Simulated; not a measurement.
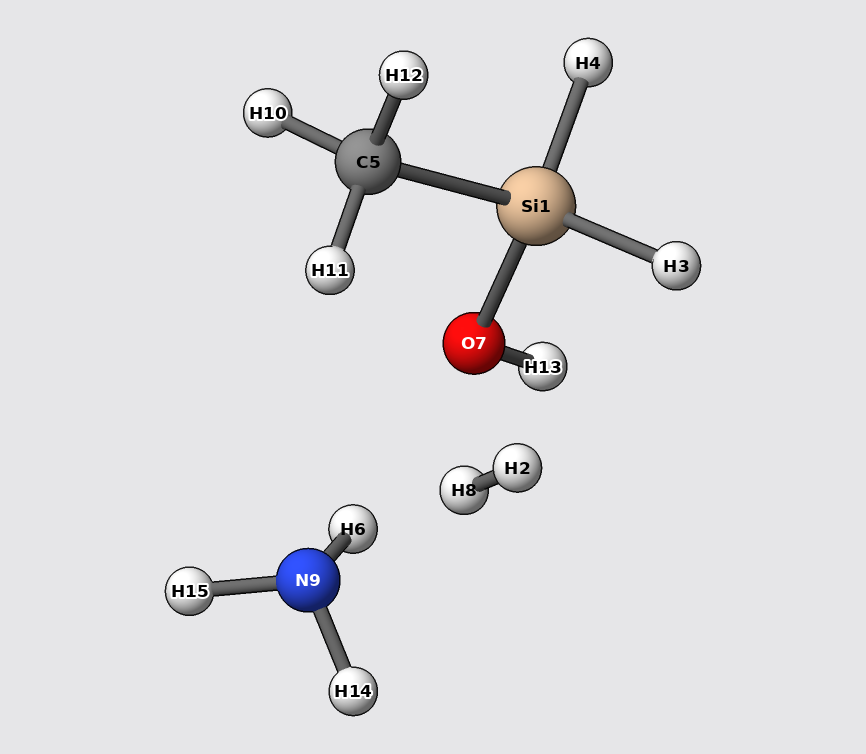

The questions are on Mulliken charges. The geometry was computed by an optimisation with PBE0-D4/def2-TZVP. Method: RKS PBE0-D4/def2-TZVP.

List the Mulliken charges.

```
atom  value (e)
 Si1       0.40
  H2      −0.03
  H3      −0.05
  H4      −0.05
  C5      −0.50
  H6       0.25
  O7      −0.56
  H8       0.02
  N9      −0.72
 H10       0.14
 H11       0.18
 H12       0.13
 H13       0.32
 H14       0.24
 H15       0.23
```

Mulliken values depend strongly on the basis set and can even reverse the polarity of a bond.

The PBE0-D4/def2-TZVP run behind this (15 atoms in its input) needed 84 s on 8 threads of Arm Neoverse V1. The host was shared, so the time is rough. The program was a development build.
